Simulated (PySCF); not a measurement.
# C4H7FSe: runs on many settings

Which settings matter for C4H7FSe (`CC(C)C(F)=[Se]`)?

Programs: PySCF 2.14.0, with density-fitted response routines of our own. Each step states its level of theory. These are calculated values for one molecule in the gas phase, unless marked as measured. Atoms count from 0, in the outputs and in this text.

**1. The starting structure**

13 atoms, charge 0, multiplicity 1; geometry from: GFN2-xTB.

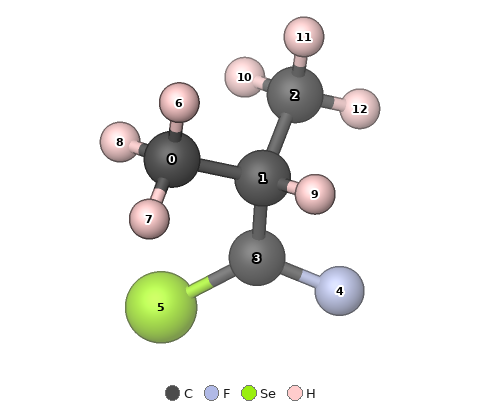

As it starts; carbon dark grey, fluorine light blue, selenium green, hydrogen pink, atoms numbered.

**2. Spin-spin couplings: OPBE/def2-SVP**

The job: settings as JSON, then the geometry in Å.

```
{"job": {"kind": "j", "xc": "OPBE", "basis": "def2-SVP"}, "charge": 0, "multiplicity": 1}
C     -1.112375    -0.860242    -0.235872
C      0.141254    -0.015325    -0.410425
C      1.184760    -0.338113     0.671688
C     -0.153927     1.445852    -0.350297
F      0.834047     2.185298    -0.873553
Se    -1.535063     2.269321     0.335879
H     -0.865062    -1.915264    -0.317997
H     -1.849051    -0.613708    -0.997449
H     -1.555763    -0.681375     0.740860
H      0.594647    -0.215290    -1.389688
H      0.769941    -0.143946     1.658534
H      1.465040    -1.386219     0.609486
H      2.077163     0.269497     0.541106
```

With the program's defaults for keys left out, this is: OPBE/def2-SVP indirect spin-spin coupling, non-relativistic, gas phase.

Run with:

```bash
$ OMP_NUM_THREADS=1 python probes_run.py task.json out
```

The driver reads the jobs from task.json and runs them one after another.

The log of the run:

```text
coarse grid: 50656 points
cycle   1  E = -2658.0275874871  dE = -4.143e-01  |g| = 6.078e-01  |ddm| = 3.834e+00
cycle   2  E = -2657.7583600754  dE =  2.692e-01  |g| = 1.221e+00  |ddm| = 1.692e+00
cycle   3  E = -2658.0707594278  dE = -3.124e-01  |g| = 3.801e-01  |ddm| = 1.417e+00
cycle   4  E = -2658.1136521707  dE = -4.289e-02  |g| = 9.375e-02  |ddm| = 5.899e-01
cycle   5  E = -2658.1159891791  dE = -2.337e-03  |g| = 4.331e-02  |ddm| = 1.580e-01
cycle   6  E = -2658.1163464322  dE = -3.573e-04  |g| = 7.781e-03  |ddm| = 4.452e-02
cycle   7  E = -2658.1163626309  dE = -1.620e-05  |g| = 2.713e-03  |ddm| = 1.453e-02
cycle   8  E = -2658.1163639778  dE = -1.347e-06  |g| = 5.915e-04  |ddm| = 3.155e-03
final grid: 107120 points
cycle   9  E = -2658.1163533304  dE =  8.649e-07  |g| = 1.900e-03  |ddm| = 5.031e-03
cycle  10  E = -2658.1163404674  dE =  1.286e-05  |g| = 6.666e-03  |ddm| = 1.056e-02
cycle  11  E = -2658.1163544485  dE = -1.398e-05  |g| = 3.365e-04  |ddm| = 8.299e-03
cycle  12  E = -2658.1163544763  dE = -2.781e-08  |g| = 2.799e-05  |ddm| = 3.588e-04
cycle  13  E = -2658.1163544765  dE = -1.846e-10  |g| = 1.207e-05  |ddm| = 4.720e-05
converged SCF energy = -2658.1163544765

Indirect spin-spin couplings (Hz)
  i      j    bonds     total        FC       PSO       DSO        SD
  0 C    1 C    1     68.316    68.483    -0.432     0.265         -
  0 C    2 C    2     -2.194    -2.106    -0.112     0.024         -
  0 C    3 C    2     -1.015    -1.010    -0.122     0.117         -
  0 C    4 F    3      2.146     2.980    -0.973    -0.261     0.400
  0 C    6 H    1    151.412   149.814     0.814     0.785         -
  0 C    7 H    1    154.649   153.087     0.712     0.849         -
  0 C    8 H    1    152.291   150.775     0.620     0.895         -
  0 C    9 H    2     -5.785    -5.871     0.123    -0.037         -
  0 C   10 H    3      2.389     2.290     0.005     0.093         -
  0 C   11 H    3      1.559     1.480     0.020     0.059         -
  0 C   12 H    3      9.367     9.474     0.286    -0.393         -
  1 C    2 C    1     56.450    56.436    -0.245     0.260         -
  1 C    3 C    1     97.189    99.152    -2.390     0.427         -
  1 C    4 F    2     56.799    64.153    -7.766     0.150     0.262
  1 C    6 H    2     -5.576    -5.720     0.126     0.018         -
  1 C    7 H    2     -6.663    -6.844     0.118     0.063         -
  1 C    8 H    2     -8.681    -8.904     0.127     0.096         -
  1 C    9 H    1    149.447   147.752     0.407     1.288         -
  1 C   10 H    2     -7.237    -7.417     0.109     0.071         -
  1 C   11 H    2     -6.311    -6.469     0.133     0.024         -
  1 C   12 H    2     -5.787    -5.947     0.126     0.035         -
  2 C    3 C    2    -10.491   -10.399    -0.215     0.123         -
  2 C    4 F    3     -6.882    -6.276    -0.396     0.059    -0.269
  2 C    6 H    3      1.872     1.802     0.022     0.049         -
  2 C    7 H    3      9.289     9.389     0.291    -0.391         -
  2 C    8 H    3      2.218     2.109     0.002     0.107         -
  2 C    9 H    2     -9.540    -9.671     0.150    -0.018         -
  2 C   10 H    1    151.539   150.134     0.599     0.805         -
  2 C   11 H    1    157.150   155.717     0.687     0.746         -
  2 C   12 H    1    153.926   152.492     0.649     0.785         -
  3 C    4 F    1   -662.076  -600.903   -51.299     1.393   -11.267
  3 C    6 H    3     16.106    16.053     0.246    -0.192         -
  3 C    7 H    3      2.738     2.517    -0.182     0.403         -
  3 C    8 H    3      2.492     2.455    -0.314     0.351         -
  3 C    9 H    2    -12.984   -13.208    -0.179     0.403         -
  3 C   10 H    3      2.378     2.031    -0.073     0.420         -
  3 C   11 H    3      9.612     9.484     0.325    -0.197         -
  3 C   12 H    3      2.093     1.827    -0.115     0.381         -
  4 F    6 H    4      2.105     2.450     0.703    -1.238     0.190
  4 F    7 H    4     -1.331    -0.577     0.031    -0.782    -0.002
  4 F    8 H    4     -3.171    -1.316    -0.611    -1.273     0.030
  4 F    9 H    3      7.437     8.036    -1.098     0.765    -0.265
  4 F   10 H    4      0.501     0.327     1.085    -0.458    -0.452
  4 F   11 H    4     -1.639    -1.229     0.687    -1.032    -0.065
  4 F   12 H    4      1.542     1.129    -0.667     1.241    -0.161
  6 H    7 H    2    -13.059   -12.814     2.021    -2.267         -
  6 H    8 H    2    -13.371   -13.199     1.967    -2.139         -
  6 H    9 H    3      2.028     1.879     0.213    -0.064         -
  6 H   10 H    4     -0.211    -0.203     0.383    -0.391         -
  6 H   11 H    4      0.224    -0.261    -0.862     1.346         -
  6 H   12 H    4     -0.498    -0.152     1.057    -1.403         -
  7 H    8 H    2    -13.362   -13.422     1.890    -1.831         -
  7 H    9 H    3      1.711     1.466     0.232     0.014         -
  7 H   10 H    4     -0.578    -0.286     1.080    -1.372         -
  7 H   11 H    4     -0.309     0.005     1.072    -1.385         -
  7 H   12 H    4      1.749     2.157     1.282    -1.691         -
  8 H    9 H    3      7.936     8.522     1.836    -2.423         -
  8 H   10 H    4      0.504    -0.273    -0.985     1.762         -
  8 H   11 H    4     -0.181    -0.226     0.346    -0.300         -
  8 H   12 H    4     -0.570    -0.280     1.052    -1.341         -
  9 H   10 H    3      8.041     8.690     1.835    -2.485         -
  9 H   11 H    3      3.141     2.993     0.197    -0.049         -
  9 H   12 H    3      1.989     1.772     0.175     0.041         -
 10 H   11 H    2    -12.943   -12.612     1.972    -2.303         -
 10 H   12 H    2    -12.951   -12.708     1.908    -2.151         -
 11 H   12 H    2    -13.218   -12.846     1.987    -2.359         -
```

It took 15 s on 1 thread of Intel Xeon 6975P-C, shared host.

The basis is not made for couplings: without tight functions at the nuclei these values are rough.

Couplings of 1 Hz or more, nine at most for each number of bonds, with means over like pairs (isotopes 13C, 19F, 1H):

```
  pair  bonds  J (Hz)  Fermi contact (Hz)  dihedral (°)
 C3–F4      1  -662.1              -600.9             –
 C0–H6      1   153.5               152.0             –
 C1–H9      1   149.4               147.8             –
 C1–C3      1    97.2                99.2             –
 C0–C1      1    62.4                62.5             –
 C1–F4      2    56.8                64.2             –
 H6–H7      2   -13.2               -12.9             –
 C3–H9      2   -13.0               -13.2             –
 C0–H9      2    -7.7                -7.8             –
 C1–H6      2    -6.7                -6.9             –
 C0–C3      2    -5.8                -5.7             –
 C0–C2      2    -2.2                -2.1             –
 F4–H9      3     7.4                 8.0           -41
 C3–H6      3     5.9                 5.7             –
C0–H10      3     4.4                 4.4             –
 H6–H9      3     4.1                 4.2             –
 C0–F4      3    -2.4                -1.6             –
```

The spin-dipole term was solved for some atoms only; pairs without it lack that part.

The response was solved for the nuclei of C, F, H alone, so couplings that need other nuclei can be missing.

**3. Shielding tensors: B97-D/3-21G**

Settings changed since step 2:

```diff
@@ -1,2 +1,2 @@
-{"job": {"kind": "j", "xc": "OPBE", "basis": "def2-SVP"}, "charge": 0, "multiplicity": 1}
+{"job": {"kind": "nmr", "xc": "B97-D", "basis": "3-21G", "pop": false, "scf": {"guess": "huckel"}}, "charge": 0, "multiplicity": 1}
 C     -1.112375    -0.860242    -0.235872
```

Level: GIAO B97-D/3-21G NMR shielding, non-relativistic, gas phase.

The log of the run:

```text
final grid: 107120 points
cycle   1  E = -2626.4830918826  dE =  1.650e+01  |g| = 8.566e+00  |ddm| = 1.696e+01
cycle   2  E = -2576.0813155854  dE =  5.040e+01  |g| = 9.605e+00  |ddm| = 4.362e+01
cycle   3  E = -2601.5986550016  dE = -2.552e+01  |g| = 6.634e+00  |ddm| = 5.383e+01
cycle   4  E = -2620.4728388653  dE = -1.887e+01  |g| = 7.243e+00  |ddm| = 3.850e+01
cycle   5  E = -2645.4067541782  dE = -2.493e+01  |g| = 2.071e+00  |ddm| = 1.870e+01
cycle   6  E = -2644.0867230144  dE =  1.320e+00  |g| = 2.362e+00  |ddm| = 3.194e+00
cycle   7  E = -2646.1794139818  dE = -2.093e+00  |g| = 6.113e-01  |ddm| = 2.734e+00
cycle   8  E = -2646.1741418237  dE =  5.272e-03  |g| = 6.131e-01  |ddm| = 1.606e+00
cycle   9  E = -2646.2513979392  dE = -7.726e-02  |g| = 4.298e-01  |ddm| = 1.329e+00
cycle  10  E = -2646.3027273439  dE = -5.133e-02  |g| = 9.829e-02  |ddm| = 5.245e-01
cycle  11  E = -2646.3045098899  dE = -1.783e-03  |g| = 5.566e-02  |ddm| = 1.368e-01
cycle  12  E = -2646.3053518186  dE = -8.419e-04  |g| = 1.147e-02  |ddm| = 7.581e-02
cycle  13  E = -2646.3053946359  dE = -4.282e-05  |g| = 1.954e-03  |ddm| = 1.785e-02
cycle  14  E = -2646.3053957448  dE = -1.109e-06  |g| = 5.121e-04  |ddm| = 3.457e-03
cycle  15  E = -2646.3053958124  dE = -6.765e-08  |g| = 1.721e-04  |ddm| = 7.302e-04
cycle  16  E = -2646.3053958204  dE = -7.946e-09  |g| = 1.615e-05  |ddm| = 2.099e-04
cycle  17  E = -2646.3053958205  dE = -6.867e-11  |g| = 9.318e-06  |ddm| = 4.495e-05
converged SCF energy = -2646.3053958205

GIAO shielding tensors (ppm)
atom      isotropic    diamagn.    paramagn.     s11        s22        s33       span
  0 C      181.148     245.696     -64.548    167.701    178.096    197.646     29.945
  1 C      159.912     240.152     -80.240    142.360    156.003    181.372     39.013
  2 C      179.512     245.773     -66.262    164.657    170.018    203.860     39.204
  3 C      -12.506     257.472    -269.978   -198.875     62.601     98.757    297.632
  4 F       37.209     472.070    -434.860   -234.957     19.639    326.946    561.903
  5 Se     893.484    2979.511   -2086.026   -388.750    869.938   2199.265   2588.015
  6 H       32.028      30.703       1.325     27.619     29.894     38.571     10.952
  7 H       31.730      30.540       1.190     27.778     29.533     37.879     10.101
  8 H       31.511      29.738       1.773     27.959     31.372     35.203      7.244
  9 H       30.402      31.461      -1.059     27.020     28.736     35.451      8.431
 10 H       32.044      29.962       2.081     28.811     30.508     36.813      8.002
 11 H       31.773      30.645       1.128     27.629     29.541     38.150     10.521
 12 H       31.472      30.765       0.707     26.609     30.129     37.677     11.069
```

Run time: 8 s. Hardware: 1 thread of Intel Xeon 6975P-C, shared host.

Shifts follow as δ = σ(reference) − σ, with reference shieldings (ppm) from runs at the same level and on the same kind of geometry: 1H TMS 33.35, 13C TMS 204.9, 19F CFCl3 166.8. The references are single molecules in the gas phase, so shifts against H2O, NH3, PH3, H3PO4 or CFCl3 are not on the usual liquid scales and can be off by tens of ppm. Atoms listed in one row are averaged.

```csv
atoms,environment,σ (ppm),δ (ppm)
C3,carbon double-bonded to a heavier main-group atom,-12.5,217.4
C1,sp3 CH,159.9,45.0
"C0, C2",methyl carbon,180.3,24.5
H9,hydrogen on an sp3 CH,30.40,2.95
"H6, H7, H8, H10, H11, H12",hydrogen on a methyl carbon,31.76,1.59
F4,fluorine bonded to C,37.2,129.5
Se5,selenium bonded to C,893,–
```

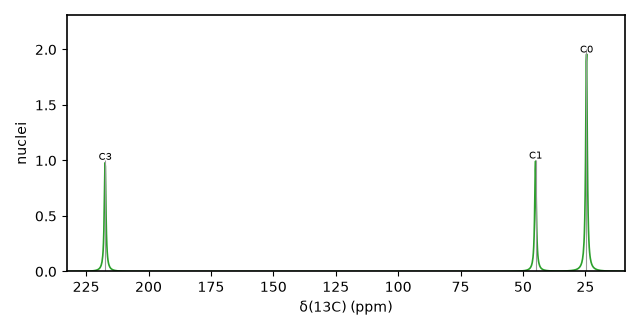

13C lines at the computed shifts, without couplings. Lines are broadened to a width of 0.77 ppm (Lorentzian).

[end of part 1 of 2]
